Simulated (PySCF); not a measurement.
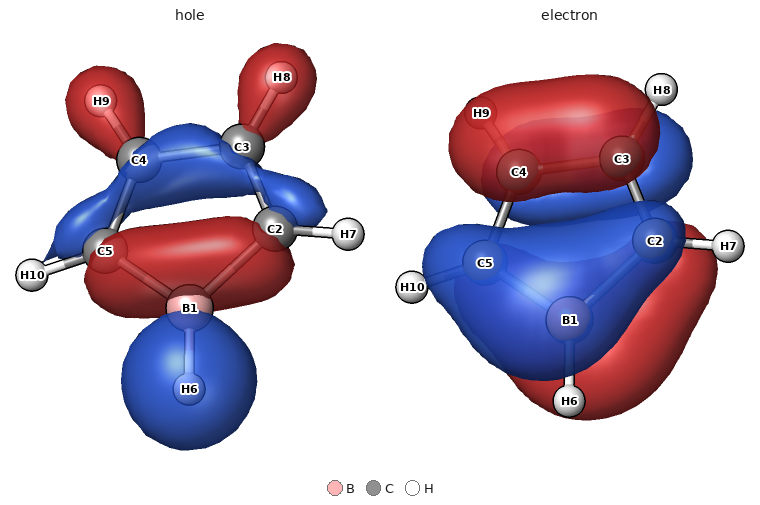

Figure. C4H5B, SMILES `B1C=CC=C1`. Leading natural transition orbital pair of T₃ (TDA triplet states); the surfaces enclose about 78 % of each orbital's density.

Level of theory: PBE/6-31+G* (PySCF), at a geometry from GFN2-xTB. This is a single-reference result, which may miss multireference character in this system. No frequency check shows the geometry to be a minimum.

Input

```python
import numpy as np
from pyscf import gto, scf, dft, tdscf
from pyscf.scf import atom_ks, atom_hf
from scipy.linalg import block_diag

def solve(mol, dm0=None, hcore=None):
    mf = (dft.UKS if mol.spin else dft.RKS)(mol, xc='pbe')
    mf.grids.level = 3
    mf = mf.density_fit(auxbasis='def2-universal-jkfit')
    mf.conv_tol, mf.max_cycle = 1e-8, 80
    if hcore is not None:
        mf.get_hcore = lambda *args: hcore
    mf.kernel(dm0)
    if not mf.converged:
        mf = mf.newton().run(mf.mo_coeff, mf.mo_occ, max_cycle=30)
    assert mf.converged, 'SCF not converged'
    return mf

mol = gto.M(atom='''
B      0.00333     1.33151     0.00000
C     -1.22878     0.34843     0.00000
C     -0.74571    -0.89763     0.00000
C      0.74181    -0.90055     0.00000
C      1.22977     0.34359     0.00000
H      0.00639     2.49649     0.00000
H     -2.28465     0.56613     0.00000
H     -1.31012    -1.81760     0.00000
H      1.30261    -1.82273     0.00000
H      2.28649     0.55714     0.00000
''', basis='6-31+g*', charge=0, spin=0, verbose=4)
mf = solve(mol)
td = mf.TDA()
td.nstates, td.singlet, td.conv_tol = 5, False, 1e-5
td.kernel()
td.analyze()
x, y = np.array([p[0] for p in td.xy]), np.array([p[1] + 0 * p[0] for p in td.xy])
f, mu = np.zeros(len(td.e)), np.zeros((len(td.e), 3))
nto = [td.get_nto(state=i + 1, verbose=4) for i in range(len(td.e))]
# spherically averaged free atoms, for the promolecule
atm = atom_ks.get_atm_nrks(mol, xc='pbe')
pro = block_diag(*[(atm[a[0]][2] * atm[a[0]][3]) @ atm[a[0]][2].T for a in mol._atom])
np.savez('result.npz', e=td.e, f=f, ok=td.converged, w=[n[0] for n in nto], nto=[n[1] for n in nto], x=x, y=y, c=mf.mo_coeff, occ=mf.mo_occ, eps=mf.mo_energy, pro=pro, mu=mu)
```

Command:

```sh
OMP_NUM_THREADS=1 python input.py
```

The run took 52 s on 1 thread of Intel(R) Xeon(R) Platinum 8375C CPU @ 2.90GHz (Ice Lake), on a shared host, peak memory 0.53 GiB.

**Where does the state lie, and where do hole and electron sit?**

3.70 eV (335 nm), spin-forbidden from the singlet ground state; the leading pair carries 100 %; hole on B1 (28 %), H6 (21 %) and C2 and C5 (12 % each), electron on B1 (36 %), C3 and C4 (16 % each) and C2 and C5 (12 % each); their centroids lie 0.4 Å apart. In canonical orbitals it is mainly HOMO−2 → LUMO (100 %). The HOMO–LUMO gap is 1.65 eV.
